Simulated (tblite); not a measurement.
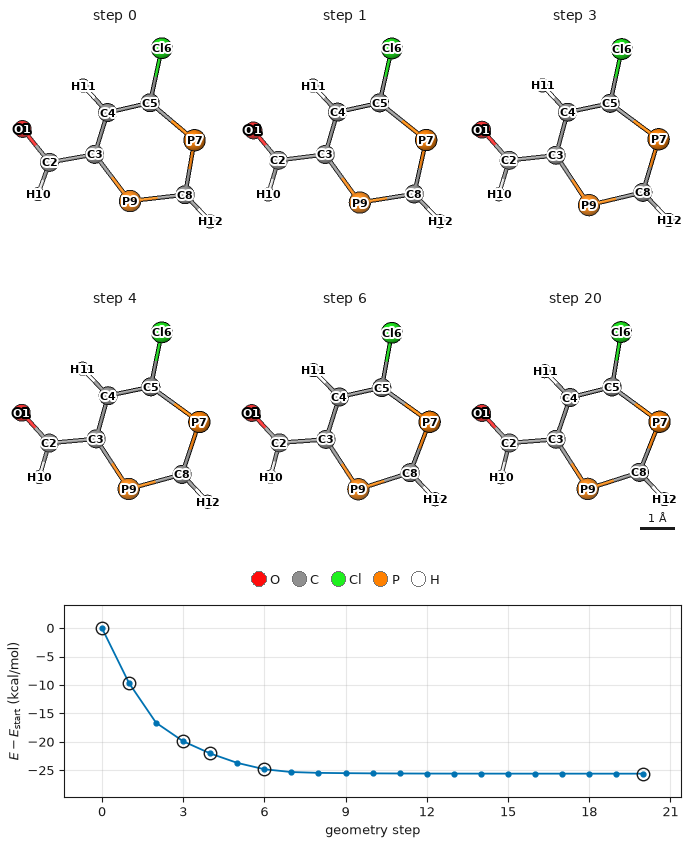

Frames of a relaxation of C$_{5}$H$_{3}$ClOP$_{2}$, marked on the history of the run. Style: ball-and-stick. Shown at a tilt.

All numbers below come from tblite, GFN2-xTB geometry optimisation, gas phase. 

**Describe the path.**

The largest moves after the best rigid fit, 0.23 Å, are those of C8 and H12. By element the largest moves are C 0.23 Å, H 0.23 Å, P 0.17 Å, O 0.04 Å, Cl 0.03 Å. Near-neighbour distances that change, for instance: P7–P9 2.861 → 3.172 Å, O1–C2 1.271 → 1.204 Å, C2–H10 1.077 → 1.110 Å, C5–P7 1.730 → 1.753 Å. Bond angles that change, for instance: P7–C8–P9 111.0° → 133.1°, C3–P9–C8 118.0° → 102.3°, C5–P7–C8 117.1° → 101.6°. After 20 geometry steps the energy has fallen by 25.6 kcal/mol. From step 0 to 1: C2 moves most (0.07 Å), energy −9.66 kcal/mol. From step 1 to 3: P9 moves most (0.09 Å), energy −10.2 kcal/mol. From step 3 to 4: H12 moves most (0.05 Å), energy −2.14 kcal/mol. From step 4 to 6: H12 moves most (0.10 Å), energy −2.78 kcal/mol. From step 6 to 20: H11 moves most (0.05 Å), energy −0.78 kcal/mol.

The GFN2-xTB geometry optimisation behind this (12 atoms in its input) took 0.31 s on one thread of Arm Neoverse N1, with a peak memory of 0.18 GiB. The host was shared, so the time is rough.
